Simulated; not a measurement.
# V3P: one candidate structure

Where does V3P go from the start given, BiF3 (D0_3) type (Fm-3m, No. 225)?

Method: DFT PBE, scalar-relativistic, plane waves, PAW.

### Step 1. The system as given

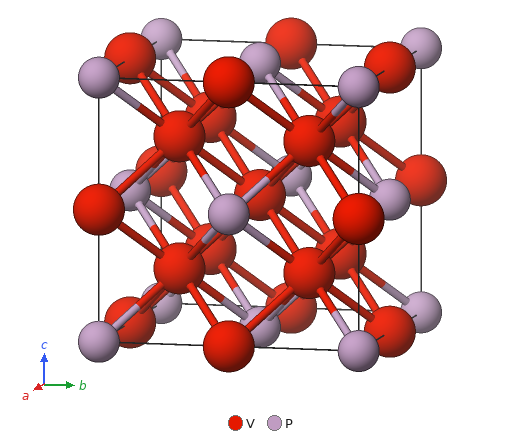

Start, viewed slightly off an axis; vanadium red, phosphorus pink. Atoms on the faces are drawn again on the opposite ones. The cell drawn here is the conventional one.

As a file:

```cif
data_structure
_symmetry_space_group_name_H-M 'Fm-3m'
_symmetry_Int_Tables_number 225
_cell_length_a 6.3462
_cell_length_b 6.3462
_cell_length_c 6.3462
_cell_angle_alpha 90.000
_cell_angle_beta 90.000
_cell_angle_gamma 90.000
_cell_volume 255.59
loop_
_atom_site_label
_atom_site_type_symbol
_atom_site_symmetry_multiplicity
_atom_site_Wyckoff_symbol
_atom_site_fract_x
_atom_site_fract_y
_atom_site_fract_z
_atom_site_occupancy
V1 V 4 b 0.50000 0.00000 0.00000 1
V2 V 8 c 0.25000 0.75000 0.75000 1
P1 P 4 a 0.00000 0.00000 0.00000 1
```

### Step 2. A first look at the start

File input.yaml:

```yaml
crystal:
  lattice:
    - [0.0, 3.173100865, 3.173100865]
    - [3.173100865, 0.0, 3.173100865]
    - [3.173100865, 3.173100865, 0.0]
  atoms:
    - { symbol: V, position: [0.5, 0.5, 0.5], spin: 2.0 }
    - { symbol: V, position: [0.25, 0.25, 0.25], spin: 2.0 }
    - { symbol: V, position: [0.75, 0.75, 0.75], spin: 2.0 }
    - { symbol: P, position: [0.0, 0.0, 0.0] }
basis:
  ecutwfc: 420
kpoints:
  mp_grid: { grid: [6, 6, 6] }
hamiltonian:
  xc: pbe
scf:
  occupations: { method: gaussian, width: 0.1 }
  lower_state_search: "off"
output:
  forces: true
  stress: true
  eigenvalues: true
  populations: true
magnetization:
  spin_polarized: true
```

Run with:

```sh
dft run input.yaml --threads 1 --pin off --max-ram 2560MiB --backend cpu --events-out ev --progress --plain --runs-dir out
```

The log of the run (excerpt; [...] marks lines left out):

```text
Warning: RAYON_NUM_THREADS=1 ignored (pool sized by the plan → 1); use --threads N
[...]
Pseudopotentials: kind: paw
Pseudopotential: V, paw, valence charge 13, recommended cutoff 420 eV (normal), V.paw
Pseudopotential: P, paw, valence charge 5, recommended cutoff 420 eV (normal), P.paw
Functional definition: PBE
[...]
Crystal: 4 atoms, lattice volume = 63.897 Å³
Basis set: ecut = 420 eV, 1243 PW (Γ), exchange–correlation on 60×60×60 points (8 copies of the dense FFT grid, shifted against one another)
Bands: 30, of which v1, the nominal top of the filled ones, is band 22 counted from 1 (21 counted from 0)
Symmetry: 48 space group operations
Space group: Fm-3m (ITA 225), of the structure as read, at distance tolerance 4.0e-5 Å
Magnetic group: BNS 225.116 (UNI 1618), of the structure as read, at distance tolerance 4.0e-5 Å
k-points: 16 of 216
[...]
Starting moments: Σ|m| = 6 μB on 3 of 4 sites
[...]
SCF iter   1: F=—  HF=-9492.045224 eV  |F-HF|=—  |Δ(HF+E_count)|=         —  Δρ=8.05e-2 (↑6.69e-2 ↓8.05e-2)  dr2=4.11e0  dr2_m=2.69e0  M=3.420 μB ∫|m|=3.526 μB  β_m=0.30  ethr=3.10e-3  ⟨swp⟩=4.7  Hψ=3211  notcnv=0
[...]
spin=Collinear: Kerker preconditioning applied to the charge; magnetization (m = ρ↑ − ρ↓) channel mixes plain (no charge-response kernel on spin).
[...]
SCF converged after 18 iterations
an eigenvalue changed by more than its tolerance at an iteration that met the thresholds in force, so the SCF went on 1 time: the last check found none over its tolerance
Magnetization: 2.3798 μB (23.1899 up, 20.8101 down)
Absolute magnetization: 3.9899 μB (∫|ρ↑−ρ↓|, with the PAW one-centre terms)
Spin contamination: 0.3161 ħ² per cell (⟨S²⟩ above its minimum at these occupations)
Per-site moments (μB) at R_I (Å): [(-0.7570076916485597, 1.133544207617405), (1.3716411078223334, 1.1335442076174052), (1.3716411078223336, 1.133544207617405), (-0.001068784913093753, 1.1335442076174052)]
Free energy (F): -9492.742358 eV
[...]
E sigma→0 (E₀):  -9492.735397 eV
Entropy (-TS):   -0.013922 eV (-3.481 meV/atom)
Fermi energy:    13.012154 eV
[...]
--- Forces (eV/Å), atoms counted from 1 ---
  atom   1  V      0.00000000    -0.00000000    -0.00000000
  atom   2  V      0.00000000     0.00000000     0.00000000
  atom   3  V      0.00000000     0.00000000    -0.00000000
  atom   4  P     -0.00000000     0.00000000     0.00000000
[...]
--- Stress (GPa, compression-positive) ---
      -25.584963       0.000000       0.000000
        0.000000     -25.584963       0.000000
       -0.000000       0.000000     -25.584963
  P = ⅓ Tr σ = -25.5850 GPa (-255.850 kbar)
--- Band table (eV; the first three rows and the last of 32) ---
[...]
--- Löwdin populations: 4 sites ---
  site symbol       q [e]    m [muB]
     0      V     12.8024    -0.9588
     1      V     12.6043     1.6504
     2      V     12.6043     1.6504
     3      P      5.4351    -0.0410
  spilling = 0.012589 (of n_electrons = 44.000000)
```

Run time: 6.5 s. Hardware: 1 thread of Arm Neoverse V2, shared host; peak memory 0.35 GiB.

By site:

| atom | moment in the atom's sphere (μB) | Löwdin electrons |
| --- | --- | --- |
| V1 | -0.76 | 12.80 |
| V2 | 1.37 | 12.60 |
| V3 | 1.37 | 12.60 |
| P4 | 0.00 | 5.44 |

The Löwdin counts miss 0.55 of the 44 electrons, which the atomic orbitals do not span, so they are no charges.

Read-out: pressure -25.6 GPa, largest force 0.00 eV/Å, gap on this mesh none (metal). With stress or forces this large, a rough relaxation on a coarse mesh goes ahead of the careful one.

### Step 3. A loose first relaxation

Edit input.yaml of step 2 so:

```diff
@@ -6,5 +6,5 @@
   atoms:
-    - { symbol: V, position: [0.5, 0.5, 0.5], spin: 2.0 }
-    - { symbol: V, position: [0.25, 0.25, 0.25], spin: 2.0 }
-    - { symbol: V, position: [0.75, 0.75, 0.75], spin: 2.0 }
+    - { symbol: V, position: [0.5, 0.5, 0.5], spin: -0.83 }
+    - { symbol: V, position: [0.25, 0.25, 0.25], spin: 1.51 }
+    - { symbol: V, position: [0.75, 0.75, 0.75], spin: 1.51 }
     - { symbol: P, position: [0.0, 0.0, 0.0] }
@@ -26 +26,6 @@
   spin_polarized: true
+relax:
+  adjacent_minimum: "off"
+  f_tol: 0.04
+  max_steps: 70
+  cell: { stress_tol: 0.4 }
```

Run with:

```sh
dft run input.yaml --threads 1 --pin off --max-ram 2560MiB --backend cpu --events-out ev --progress --plain --runs-dir out
```

The log of the run:

```text
Warning: RAYON_NUM_THREADS=1 ignored (pool sized by the plan → 1); use --threads N
Engine: dft, aarch64-unknown-linux-gnu
[... 4 set-up lines as earlier in the session ...]
  parameter kappa = 0.804
  parameter beta = 0.06672455060314922
  exchange = pbe_x(kappa = kappa, mu = beta*pi^2/3)
  correlation = pbe_c(beta = beta)
Crystal: 4 atoms, lattice volume = 63.897 Å³
Basis set: ecut = 420 eV, 1243 PW (Γ), exchange–correlation on 60×60×60 points (8 copies of the dense FFT grid, shifted against one another)
Bands: 29, of which v1, the nominal top of the filled ones, is band 22 counted from 1 (21 counted from 0)
[... 2 set-up lines as earlier in the session ...]
Magnetic group: BNS 225.116 (UNI 1618), of the structure as read, at distance tolerance 4.0e-5 Å
k-points: 16 of 216
Non-local potential: V, projectors of the file, l = 0: 3, l = 1: 2, l = 2: 3, l = 3: 1
Non-local potential: P, projectors of the file, l = 0: 2, l = 1: 2, l = 2: 2
PAW form: soft (Blöchl's): semilocal exchange-correlation on the pseudo side does not see the compensation charge
PAW one-centre angular grid: V, 590 points (default); XC on 64 Gauss nodes
PAW one-centre angular grid: P, 110 points (default); XC on 64 Gauss nodes
Initial density: superposition of atomic densities (chi_scale 0.1, normalization cell, long waves kept (reshape's long-wave potential 0.00 eV rms))
Starting moments: Σ|m| = 3.85 μB on 3 of 4 sites
Initial wavefunctions: pseudopotential atomic-orbital guess
Functional: x = pbe(κ = 0.804, μ = 0.2195149727645171), c = pbe(β = 0.06672455060314922)
SCF iter   1: F=—  HF=-9493.206932 eV  |F-HF|=—  |Δ(HF+E_count)|=         —  Δρ=3.90e-2 (↑3.90e-2 ↓3.26e-2)  dr2=4.15e0  dr2_m=2.06e-1  M=2.018 μB ∫|m|=3.647 μB  β_m=0.30  ethr=3.10e-3  ⟨swp⟩=4.8  Hψ=3139  notcnv=0
preconditioner: auto → Kerker (q_TF=auto, 2.564 Å⁻¹)  [metal: Δε(μ)=0.014 eV  Ē_g=4.101 eV  σ=0.100 eV  W_gap=0.08  n_scr=14 (ndim 8)  ℏωp=20.8 eV  f_vac=0.000  D(μ)=3.34/eV (n_scr^D=26)]
spin=Collinear: Kerker preconditioning applied to the charge; magnetization (m = ρ↑ − ρ↓) channel mixes plain (no charge-response kernel on spin).
SCF iter   2: F=—  HF=-9492.999203 eV  |F-HF|=—  |Δ(HF+E_count)|=   2.08e-1  Δρ=3.64e-2 (↑2.32e-2 ↓3.64e-2)  dr2=2.50e0  dr2_m=9.40e-2  M=2.310 μB ∫|m|=3.656 μB  β_m=0.30  ethr=3.10e-3  ⟨swp⟩=2.1  Hψ=1350  notcnv=0  defer=59
SCF iter   3: F=—  HF=-9492.882735 eV  |F-HF|=—  |Δ(HF+E_count)|=   1.16e-1  Δρ=2.63e-2 (↑2.63e-2 ↓1.91e-2)  dr2=1.63e0  dr2_m=7.79e-2  M=2.075 μB ∫|m|=3.656 μB  β_m=0.30  ethr=3.10e-3  ⟨swp⟩=2.3  Hψ=1422  notcnv=0  defer=57
SCF iter   4: F=—  HF=-9492.710106 eV  |F-HF|=—  |Δ(HF+E_count)|=   1.73e-1  Δρ=8.36e-3 (↑8.31e-3 ↓8.36e-3)  dr2=2.76e-2  dr2_m=3.08e-2  M=2.247 μB ∫|m|=3.672 μB  β_m=0.30  ethr=3.10e-3  ⟨swp⟩=2.1  Hψ=1383  notcnv=0  defer=51
SCF iter   5: F=—  HF=-9492.718646 eV  |F-HF|=—  |Δ(HF+E_count)|=   8.54e-3  Δρ=5.32e-3 (↑4.65e-3 ↓5.32e-3)  dr2=2.89e-3  dr2_m=1.31e-2  M=2.280 μB ∫|m|=3.729 μB  β_m=1.00  ethr=6.26e-5  ⟨swp⟩=2.6  Hψ=1715  notcnv=0  defer=55
SCF iter   6: F=—  HF=-9492.738933 eV  |F-HF|=—  |Δ(HF+E_count)|=   2.03e-2  Δρ=2.35e-3 (↑2.35e-3 ↓1.74e-3)  dr2=1.66e-3  dr2_m=1.90e-3  M=2.340 μB ∫|m|=3.848 μB  β_m=1.00  ethr=6.57e-6  ⟨swp⟩=2.0  Hψ=1585  notcnv=0  defer=55
SCF iter   7: F=—  HF=-9492.739808 eV  |F-HF|=—  |Δ(HF+E_count)|=   8.75e-4  Δρ=1.14e-3 (↑5.62e-4 ↓1.14e-3)  dr2=4.68e-4  dr2_m=3.79e-4  M=2.355 μB ∫|m|=3.897 μB  β_m=1.00  ethr=3.78e-6  ⟨swp⟩=2.0  Hψ=1485  notcnv=0  defer=55
SCF iter   8: F=—  HF=-9492.740511 eV  |F-HF|=—  |Δ(HF+E_count)|=   7.03e-4  Δρ=6.74e-4 (↑6.74e-4 ↓3.68e-4)  dr2=1.14e-4  dr2_m=1.50e-4  M=2.366 μB ∫|m|=3.924 μB  β_m=0.30  ethr=1.06e-6  ⟨swp⟩=2.1  Hψ=1193  notcnv=0  defer=55
Mixer restart at iter 8: flushing history
spin-set hold released at iteration 8 (site moments contracting): the magnetisation degrees of freedom join the quasi-Newton model from the next iteration; the mixer history was flushed
SCF iter   9: F=—  HF=-9492.741295 eV  |F-HF|=—  |Δ(HF+E_count)|=   7.84e-4  Δρ=5.96e-4 (↑4.06e-4 ↓5.96e-4)  dr2=7.45e-5  dr2_m=1.33e-4  M=2.366 μB ∫|m|=3.930 μB  β_m=0.65  ethr=2.59e-7  ⟨swp⟩=2.0  Hψ=1083  notcnv=0  defer=55
SCF iter  10: F=—  HF=-9492.742753 eV  |F-HF|=—  |Δ(HF+E_count)|=   1.46e-3  Δρ=1.99e-3 (↑1.99e-3 ↓1.31e-3)  dr2=9.41e-3  dr2_m=1.91e-4  M=2.383 μB ∫|m|=3.951 μB  β_m=0.33  ethr=1.69e-7  ⟨swp⟩=2.3  Hψ=1633  notcnv=0  defer=55  recentre
SCF iter  11: F=—  HF=-9492.742203 eV  |F-HF|=—  |Δ(HF+E_count)|=   5.50e-4  Δρ=4.02e-4 (↑3.69e-4 ↓4.02e-4)  dr2=8.05e-6  dr2_m=8.44e-5  M=2.373 μB ∫|m|=3.950 μB  β_m=0.73  ethr=1.69e-7  ⟨swp⟩=2.0  Hψ=1559  notcnv=0  defer=55
SCF iter  12: F=—  HF=-9492.742353 eV  |F-HF|=—  |Δ(HF+E_count)|=   1.49e-4  Δρ=1.16e-4 (↑6.73e-5 ↓1.16e-4)  dr2=1.25e-5  dr2_m=3.38e-6  M=2.380 μB ∫|m|=3.984 μB  β_m=0.87  ethr=1.83e-8  ⟨swp⟩=2.9  Hψ=1677  notcnv=0  defer=55
SCF iter  13: F=—  HF=-9492.742357 eV  |F-HF|=—  |Δ(HF+E_count)|=   4.16e-6  Δρ=8.40e-5 (↑2.75e-5 ↓8.40e-5)  dr2=7.31e-6  dr2_m=1.19e-6  M=2.380 μB ∫|m|=3.986 μB  β_m=0.93  ethr=1.83e-8  ⟨swp⟩=2.2  Hψ=1245  notcnv=0  defer=55
SCF iter  14: F=—  HF=-9492.742358 eV  |F-HF|=—  |Δ(HF+E_count)|=   1.21e-6  Δρ=4.50e-5 (↑4.50e-5 ↓2.24e-5)  dr2=2.42e-6  dr2_m=2.21e-7  M=2.380 μB ∫|m|=3.989 μB  β_m=0.79  ethr=1.66e-8  ⟨swp⟩=2.5  Hψ=1352  notcnv=0  defer=55
SCF iter  15: F=-9492.742358 eV  HF=-9492.742358 eV  |F-HF|=1.87e-9  |Δ(HF+E_count)|=   2.14e-7  Δρ=4.28e-6 (↑4.28e-6 ↓3.79e-6)  dr2=1.86e-8  dr2_m=4.42e-9  M=2.380 μB ∫|m|=3.989 μB  ethr=2.27e-10  ⟨swp⟩=7.0  Hψ=3835  notcnv=0
SCF 1 converged in 15 iterations: F = -9492.742358 eV  dr2 = 1.86e-8
relax step   1: F+E_penalty+E_count = -9492.74235798 eV  Δ(F+E_penalty+E_count) = +0.000e0 eV  max|allowed force component| = 1.561e-17 eV/Å  Δτ_max = 0.0000 Å  P = -25.585 GPa  Ω = 63.897 Å³  (15 SCF iters, dr2 threshold 1.00e-7 eV, accepted)
[... 63 lines left out ...]
relax step   2: F+E_penalty+E_count = -9493.96179940 eV  Δ(F+E_penalty+E_count) = -1.219e0 eV  max|allowed force component| = 1.318e-16 eV/Å  Δτ_max = 0.0000 Å  P = -17.024 GPa  Ω = 55.000 Å³  energy of the carried Pulay correction = +2.668e-3 eV  (49 SCF iters, dr2 threshold 4.00e-7 eV, accepted)
[... 19 lines left out ...]
relax step   3: F+E_penalty+E_count = -9494.19245284 eV  Δ(F+E_penalty+E_count) = -2.307e-1 eV  max|allowed force component| = 1.388e-16 eV/Å  Δτ_max = 0.0000 Å  P = +12.261 GPa  Ω = 46.970 Å³  energy of the carried Pulay correction = +5.446e-3 eV  (11 SCF iters, dr2 threshold 4.00e-7 eV, accepted)
[... 17 lines left out ...]
relax step   4: F+E_penalty+E_count = -9494.28163385 eV  Δ(F+E_penalty+E_count) = -8.918e-2 eV  max|allowed force component| = 1.110e-16 eV/Å  Δτ_max = 0.0000 Å  P = -2.024 GPa  Ω = 50.028 Å³  energy of the carried Pulay correction = +4.342e-3 eV  (10 SCF iters, dr2 threshold 4.00e-7 eV, accepted)
[... 18 lines left out ...]
relax step   5: F+E_penalty+E_count = -9494.28498569 eV  Δ(F+E_penalty+E_count) = -3.352e-3 eV  max|allowed force component| = 1.295e-16 eV/Å  Δτ_max = 0.0000 Å  P = -0.021 GPa  Ω = 49.534 Å³  energy of the carried Pulay correction = +4.516e-3 eV  (10 SCF iters, dr2 threshold 4.00e-7 eV, accepted)
[... 13 lines left out ...]
relax step   6: F+E_penalty+E_count = -9494.27909059 eV  Δ(F+E_penalty+E_count) = +5.895e-3 eV  max|allowed force component| = 1.642e-16 eV/Å  Δτ_max = 0.0000 Å  P = +0.012 GPa  Ω = 49.534 Å³  stress off target by 1.18e-2 GPa  SCF on the basis re-selected at this cell (its energy is not comparable with the rows above)  (7 SCF iters)
basis re-selected at this cell: Δ(F+E_penalty+E_count) = +5.895e-3 eV, ΔP = +0.033 GPa vs the last step (what re-selecting the basis moved, of the pressure what is left beyond the Pulay correction that the steps carried, after the strain that the cell walked since its last selection, with what the two solves' SCF thresholds leave and, on support functions, any second-order correction that the steps lacked; it is no measure of the basis error at this ecutwfc). This SCF's stress stands 1.18e-2 GPa from its target on what of the cell is left free (relax.cell.stress_tol is 4.00e-1 GPa) and its largest allowed force component is 1.64e-16 eV/Å (relax.f_tol is 4.00e-2 eV/Å): within both
SCF converged after 7 iterations
Magnetization: 0.0000 μB (22.0000 up, 22.0000 down)
Absolute magnetization: 0.0000 μB (∫|ρ↑−ρ↓|, with the PAW one-centre terms)
Spin contamination: 0.0000 ħ² per cell (⟨S²⟩ above its minimum at these occupations)
Per-site moments (μB) at R_I (Å): [(-9.787573783916158e-7, 1.0413098830859755), (2.0365578080944916e-6, 1.041309883085976), (2.0365578081203506e-6, 1.0413098830859755), (-7.372303627809722e-8, 1.0413098830859755)]
Free energy (F): -9494.279091 eV
Harris-Foulkes:  -9494.279091 eV  (|F-HF|=5.40e-10)
Internal energy: -9494.259642 eV  (E = F + TS)
E sigma→0 (E₀):  -9494.269366 eV
Entropy (-TS):   -0.019449 eV (-4.862 meV/atom)
Fermi energy:    17.600263 eV
--- Per-component energies (eV) ---
  E_band       = -359.911617
  E_kinetic    = 1091.626604
  E_local      = -2914.089432  (includes V_loc(G=0)·N_el)
  E_nonlocal   = -101.138581
  E_hartree    = 1366.866619
  E_xc         = -456.683173
  E_vxc        = -562.239360  (∫ρ·V_xc dr)
  E_paw        = -3911.652509  (= ΣΔE_a)
  E_vpaw       = -607.803967  (= ΣTr[D̂ρ^β])
  E_aug_tail   = 0.000789  (compensation charges beyond the density's cutoff)
  E_ewald      = -4569.189959
  E_smearing   = -0.019449  (= −TS)
  E_closure    = 0.000000  (closes the sum)
  Σ components = -9494.279091   (vs F -9494.279091, Δ=0.00e0)
--- Forces (eV/Å), atoms counted from 1 ---
  atom   1  V      0.00000000    -0.00000000     0.00000000
  atom   2  V     -0.00000000     0.00000000    -0.00000000
  atom   3  V      0.00000000    -0.00000000     0.00000000
  atom   4  P     -0.00000000     0.00000000     0.00000000
  max |Σ_I F_I| component: 8.33e-17 eV/Å
--- Stress (GPa, compression-positive) ---
        0.011792       0.000000       0.000000
        0.000000       0.011792       0.000000
        0.000000       0.000000       0.011792
  P = ⅓ Tr σ = 0.0118 GPa (0.118 kbar)
--- Band table (eV; the first three rows and the last of 32) ---
  k-point 0 ↑: bands = ["-46.3994", "-46.2143", "-46.0476", "-20.3563", "-20.3563", "-20.3563", "-20.2519", "-20.2519", "-20.2519", "-19.7944", "-19.7944", "-19.7944", "4.7616", "12.8355", "12.8355", "12.8355", "14.3017", "14.3017", "16.5596", "16.5596", "16.5596", "18.2627", "19.1115", "19.1115", "19.1115", "19.9383", "19.9383", "20.2157", "20.2157"]
[... 3 lines left out ...]
--- Relaxed structure (5 steps of the walk, 5 accepted, 1 SCFs on fresh bases) ---
  F+E_penalty+E_count = -9494.27909059 eV   max|allowed force component| = 1.642e-16 eV/Å   (the final SCF, on the basis selected at the relaxed cell)
  cell:  # Å, volume = 49.5343 Å³
    - [-2.235594474439447e-33, 2.914911715440029, 2.9149117154400286]
    - [2.9149117154400286, -2.796085408044948e-33, 2.9149117154400286]
    - [2.9149117154400286, 2.914911715440029, -5.859677837829927e-34]
  atoms:
    - { symbol: V, position: [0.5000000000000001, 0.4999999999999999, 0.5] }
    - { symbol: V, position: [0.25000000000000006, 0.24999999999999994, 0.25] }
    - { symbol: V, position: [0.7500000000000001, 0.7499999999999999, 0.75] }
    - { symbol: P, position: [1.699316387797181e-33, -1.889622120371621e-33, -5.54004645077585e-34] }
--- Löwdin populations: 4 sites ---
  site symbol       q [e]    m [muB]
     0      V     12.8161    -0.0000
     1      V     12.7025     0.0000
     2      V     12.7025     0.0000
     3      P      5.2247    -0.0000
  spilling = 0.012595 (of n_electrons = 44.000000)
```

It took 33 s on 1 thread of Arm Neoverse V2, shared host; peak memory 0.36 GiB.

The steps of the relaxation:

| step | energy from step 1 (eV/cell) | largest force component (eV/Å) | pressure (GPa) | volume (Å³) |
| --- | --- | --- | --- | --- |
| 1 | 0.0000 | 0.0000 | -25.59 | 63.90 |
| 2 | -1.2194 | 0.0000 | -17.02 | 55.00 |
| 3 | -1.4501 | 0.0000 | 12.26 | 46.97 |
| 4 | -1.5393 | 0.0000 | -2.02 | 50.03 |
| 5 | -1.5426 | 0.0000 | -0.02 | 49.53 |
| 6 | -1.5367 | 0.0000 | 0.01 | 49.53 |

Step 1 is the start. Step 6 repeats the geometry before it on a plane-wave basis chosen anew for that cell, so its energy need not be comparable with the rows above.

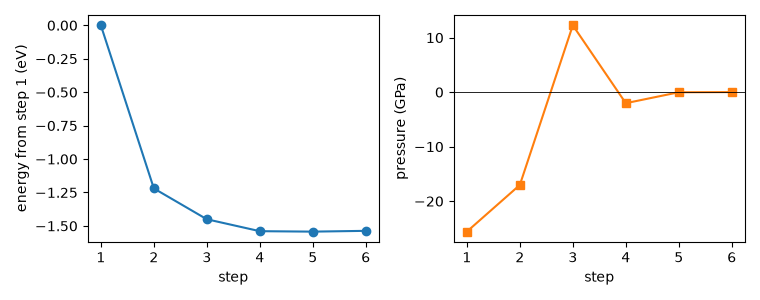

Energy and pressure along the relaxation.

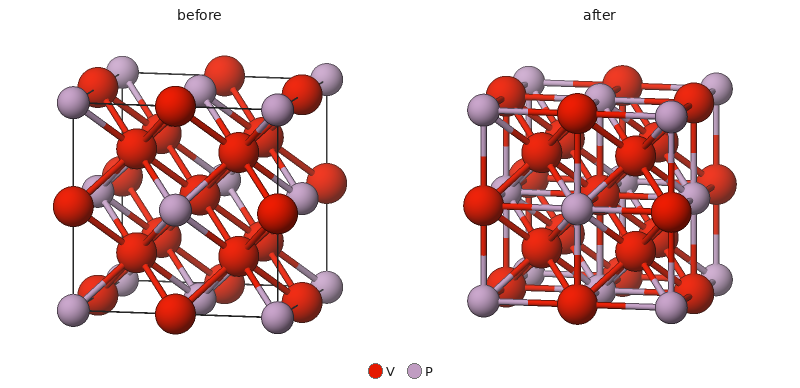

The structure before (left) and after (right) the relaxation, drawn at the same scale.

Lengths and angles in the start's conventional setting:

|  | before | after | change |
| --- | --- | --- | --- |
| a (Å) | 6.346 | 5.830 | -8.1 % |
| b (Å) | 6.346 | 5.830 | -8.1 % |
| c (Å) | 6.346 | 5.830 | -8.1 % |
| volume (Å³/atom) | 15.97 | 12.38 | -22.5 % |
| shortest distance (Å) | 2.748 | 2.524 | -8.1 % |
| space group (0.01 Å) | Fm-3m | Fm-3m | same |

Forces and stress were held to the start's 48 operations: a distortion of lower symmetry was not tested.

By site:

| atom | Löwdin electrons |
| --- | --- |
| V1 | 12.82 |
| V2 | 12.70 |
| V3 | 12.70 |
| P4 | 5.22 |

The Löwdin counts miss 0.55 of the 44 electrons, which the atomic orbitals do not span, so they are no charges.

[end of part 1 of 2]
